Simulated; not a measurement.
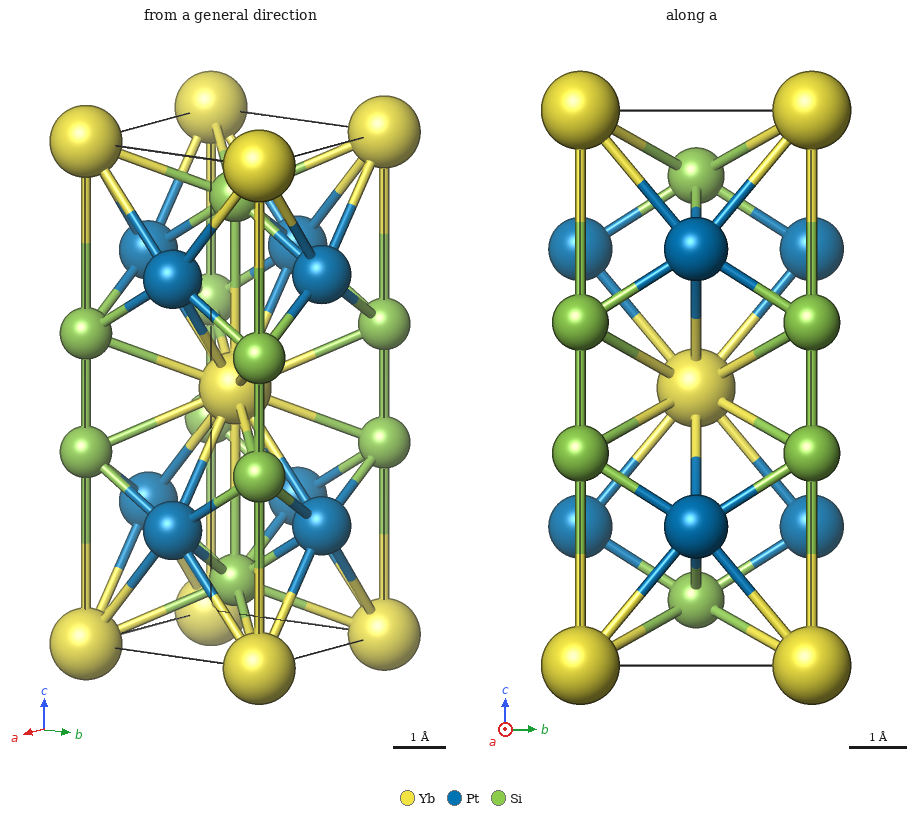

The figure gives a ball-and-stick picture of the atoms, viewed from a general direction and along the a axis. The lines enclose the conventional unit cell; boundary atoms appear with their images.

Q: What is the formula unit?

A: YbSi2Pt2. The cell holds 2 Yb, 4 Si, 4 Pt, counting shared atoms by their share.

Q: Give the prototype.

A: ThCr₂Si₂ type.

Q: In how many dimensions do the bonds extend?

A: The bonds build a three-dimensional framework.

The initial geometry was a structure type known for this compound. Earlier steps of the study, as a rule a relaxation of our own, may have changed the cell and positions, so they can lie some per cent off the listed ones. It was set up as input for a calculation with the program.

The PBEsol single point with spin-orbit coupling behind this was stopped at its time limit after 17 min of wall time on 8 threads of Arm Neoverse V2. Shared host; development build.
